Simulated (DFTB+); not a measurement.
**GaHBrCl: single-point calculation**

- system: GaHBrCl, SMILES [Cl][GaH][Br]
- method: GFN1-xTB, R-SCC, dispersion built in (DFTB+ 25.1)

The geometry comes from this level: PBE0-D4/def2-TZVP.

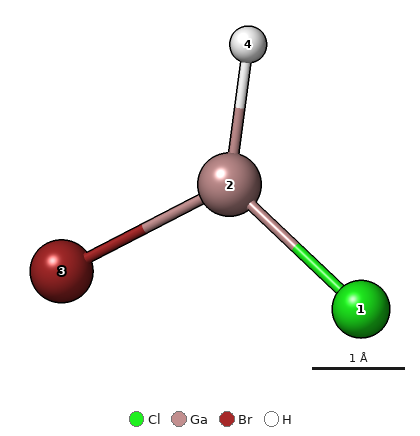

**Figure 1.** The input geometry (ball-and-stick view, seen at a tilt; atoms are numbered from 1 in the order of the input). Sticks mark near contacts. Bond lengths as drawn: Br–Ga 2.27 Å, Cl–Ga 2.13 Å and Ga–H 1.55 Å.

## Input file (dftb_in.hsd)
```
Geometry = GenFormat {
  4 C
  Cl Ga Br H
     1  1     -1.970500     -0.096100     -0.528400
     2  2      0.088800      0.166300     -0.052400
     3  3      1.109200     -1.623600      0.905300
     4  4      0.828100      1.493000     -0.344800
}
Hamiltonian = xTB {
  Method = "GFN1-xTB"
  Charge = 0
  MaxSCCIterations = 100
  Mixer = Broyden {
    MixingParameter = 0.02
  }
}
Options {
  WriteResultsTag = Yes
}
ParserOptions {
  ParserVersion = 14
}
```

Run as:
```bash
dftb+ > dftb.out
```

## Log
```
|  DFTB+ development version (commit: a23bfb2)

Reading input file 'dftb_in.hsd'
Parser version: 14

--------------------------------------------------------------------------------

Processed input in HSD format written to 'dftb_pin.hsd'

Starting initialization...
--------------------------------------------------------------------------------
OpenMP threads:              1
Chosen random seed:          492537366
Current stacksize:           unlimited
Mode:                        Static calculation
Self consistent charges:     Yes
SCC-tolerance:                 0.100000E-04
Max. scc iterations:                    100
Shell resolved Hubbard:      Yes
Spin polarisation:           No
Nr. of up electrons:             9.000000
Nr. of down electrons:           9.000000
Periodic boundaries:         No
Electronic solver:           Relatively robust
Mixer:                       Broyden mixer
Mixing parameter:                  0.020000
Nr. of chrg. vec. in memory:            100
Max. SCC-cycles:                        100
tblite library version:      0.3.0
-> parametrization:          GFN1-xTB
-> repulsion:                Yes
-> dispersion:               Yes
-> halogen bonding:          Yes
-> electrostatics:           Yes
   -> isotropic:             Yes
   -> anisotropic:           No
   -> third-order:           Yes
Electronic temperature:              0.950045E-03 H      0.258520E-01 eV
Initial charges:             Set automatically (system chrg:   0.000E+00)
Included shells:            Cl:  s, p, d
                            Ga:  s, p, d
                            Br:  s, p, d
                             H:  s, s2
Extra options:
                             Mulliken analysis

--------------------------------------------------------------------------------

***  Geometry step: 0

 iSCC Total electronic   Diff electronic      SCC error
    1   -0.10130703E+02    0.00000000E+00    0.94673475E+00
    2   -0.10132173E+02   -0.10130703E+02    0.92532413E+00
    3   -0.10081188E+02   -0.14700793E-02    0.44998589E+00
    4   -0.99208705E+01    0.50985020E-01    0.90979260E+00
    5   -0.10073592E+02    0.16031732E+00    0.48555273E+00
    6   -0.10103496E+02   -0.15272191E+00    0.36965832E+00
    7   -0.10115422E+02   -0.29903597E-01    0.31426122E+00
    8   -0.10143637E+02   -0.11926281E-01    0.12590783E+00
    9   -0.10147936E+02   -0.28215001E-01    0.63211855E-01
   10   -0.10148220E+02   -0.42988790E-02    0.56674777E-01
   11   -0.10148416E+02   -0.28384347E-03    0.51093740E-01
   12   -0.10149066E+02   -0.19637364E-03    0.19726323E-01
   13   -0.10149168E+02   -0.64947503E-03    0.47173040E-02
   14   -0.10149172E+02   -0.10176831E-03    0.21518809E-02
   15   -0.10149173E+02   -0.47433832E-05    0.14293989E-02
   16   -0.10149173E+02   -0.67210989E-06    0.19449464E-02
   17   -0.10149172E+02    0.50252823E-06    0.20055597E-02
   18   -0.10149174E+02    0.48694634E-07    0.18656232E-03
   19   -0.10149174E+02   -0.11258573E-05    0.14466606E-05

Total Energy:                      -10.1210074455 H         -275.4066 eV
Extrapolated to 0K:                -10.1210074455 H         -275.4066 eV
Total Mermin free energy:          -10.1210074455 H         -275.4066 eV
Force related energy:              -10.1210074455 H         -275.4066 eV

--------------------------------------------------------------------------------
--------------------------------------------------------------------------------
SCC                                    +       0.01 ( 84.6%)       0.01 ( 87.5%)
--------------------------------------------------------------------------------
Missing                                +       0.00 ( 15.4%)       0.00 ( 12.5%)
Total                                  =       0.02 (100.0%)       0.02 (100.0%)
--------------------------------------------------------------------------------
```

## File detailed.out
```
Fermi distribution function

Calculation with static geometry

********************************************************************************
 iSCC Total electronic   Diff electronic      SCC error
   19   -0.10149174E+02   -0.11258573E-05    0.14466606E-05
********************************************************************************

 Total charge:    -0.00000000

 Atomic gross charges (e)
 Atom           Charge
    1      -0.19148525
    2       0.35231818
    3      -0.08032581
    4      -0.08050712

Nr. of electrons (up):     18.00000000
Atom populations (up)
 Atom       Population
    1       7.19148525
    2       2.64768182
    3       7.08032581
    4       1.08050712

l-shell populations (up)
 Atom Sh.   l       Population
    1   1   0       1.88927981
    1   2   1       5.30837400
    1   3   2      -0.00616856
    2   1   0       1.15539048
    2   2   1       1.02116374
    2   3   2       0.47112761
    3   1   0       1.90198010
    3   2   1       5.18999034
    3   3   2      -0.01164463
    4   1   0       1.07936407
    4   2   0       0.00114304

Orbital populations (up)
 Atom Sh.   l   m       Population  Label
    1   1   0   0       1.88927981  s
    1   2   1  -1       1.87102437  p_y
    1   2   1   0       1.83660617  p_z
    1   2   1   1       1.60074346  p_x
    1   3   2  -2      -0.00083348  d_xy
    1   3   2  -1      -0.00110746  d_yz
    1   3   2   0      -0.00009234  d_z2
    1   3   2   1      -0.00196907  d_xz
    1   3   2   2      -0.00216620  d_x2-y2
    2   1   0   0       1.15539048  s
    2   2   1  -1       0.45673989  p_y
    2   2   1   0       0.20383759  p_z
    2   2   1   1       0.36058625  p_x
    2   3   2  -2       0.07824194  d_xy
    2   3   2  -1       0.09576694  d_yz
    2   3   2   0       0.05611667  d_z2
    2   3   2   1       0.11124041  d_xz
    2   3   2   2       0.12976165  d_x2-y2
    3   1   0   0       1.90198010  s
    3   2   1  -1       1.62533957  p_y
    3   2   1   0       1.76595210  p_z
    3   2   1   1       1.79869867  p_x
    3   3   2  -2      -0.00108347  d_xy
    3   3   2  -1      -0.00143373  d_yz
    3   3   2   0      -0.00234197  d_z2
    3   3   2   1      -0.00343957  d_xz
    3   3   2   2      -0.00334589  d_x2-y2
    4   1   0   0       1.07936407  s
    4   2   0   0       0.00114304  s2

Fermi level:                        -0.3403625261 H           -9.2617 eV
Band energy:                        -9.9929041458 H         -271.9208 eV
TS:                                  0.0000000000 H            0.0000 eV
Band free energy (E-TS):            -9.9929041458 H         -271.9208 eV
Extrapolated E(0K):                 -9.9929041458 H         -271.9208 eV
Input / Output electrons (q):     18.0000000000     18.0000000000

Energy H0:                         -10.1529330456 H         -276.2754 eV
Energy SCC:                          0.0037594535 H            0.1023 eV
Total Electronic energy:           -10.1491735920 H         -276.1731 eV
Repulsive energy:                    0.0294136170 H            0.8004 eV
Halogen correction energy:           0.0000000000 H            0.0000 eV
Total energy:                      -10.1210074455 H         -275.4066 eV
Extrapolated to 0:                 -10.1210074455 H         -275.4066 eV
Total Mermin free energy:          -10.1210074455 H         -275.4066 eV
Force related energy:              -10.1210074455 H         -275.4066 eV

Non-constrained calculation

SCC converged

Dipole moment:    0.53151508    0.76560360   -0.13958565 au
Dipole moment:    1.35097670    1.94597040   -0.35479137 Debye
```

## File band.out
```
 KPT            1  SPIN            1  KWEIGHT    1.0000000000000000
     1    -24.5950  2.00000
     2    -19.5254  2.00000
     3    -15.3452  2.00000
     4    -13.2737  2.00000
     5    -13.0898  2.00000
     6    -13.0028  2.00000
     7    -12.5112  2.00000
     8    -12.3761  2.00000
     9    -12.2412  2.00000
    10     -6.2823  0.00000
    11     -5.0297  0.00000
    12     -3.0886  0.00000
    13     -3.0861  0.00000
    14     -2.9880  0.00000
    15     -2.1046  0.00000
    16     -2.0367  0.00000
    17     -1.6679  0.00000
    18     -1.1349  0.00000
    19     -1.0521  0.00000
    20     -0.9876  0.00000
    21     -0.8353  0.00000
    22     -0.4680  0.00000
    23      0.2209  0.00000
    24      0.9618  0.00000
    25      1.7391  0.00000
    26      2.2791  0.00000
    27      4.4276  0.00000
    28     14.8005  0.00000
    29     25.2808  0.00000
```

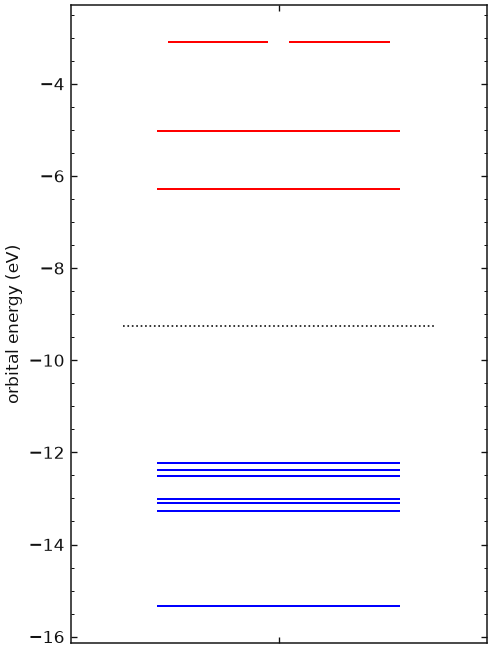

**Figure 2.** Orbital energies near the frontier; the dotted line parts filled from empty levels, and levels within 0.02 eV of each other stand side by side. Highest filled −12.24 eV, lowest empty −6.28 eV, 5.96 eV apart.

## Key numbers

```csv
quantity,value
outcome,converged
Mermin free energy,−10.121007 hartree
basis functions,29
HOMO,−12.24 eV
LUMO,−6.28 eV
dipole moment,2.40 D
hardware,"1 thread of Intel Xeon @ 2.50GHz (Skylake/Cascade Lake), 32 GiB of memory available, shared host"
peak memory,0.073 GiB
```

## Remarks

Settings noted for this run: mixer_damping.

Cost: the DFTB+ run behind this (4 atoms in its input) took 0.06 s (wall time) on one thread of Intel Xeon Platinum 8259CL (Skylake/Cascade Lake). The machine was shared, so the time is rough.
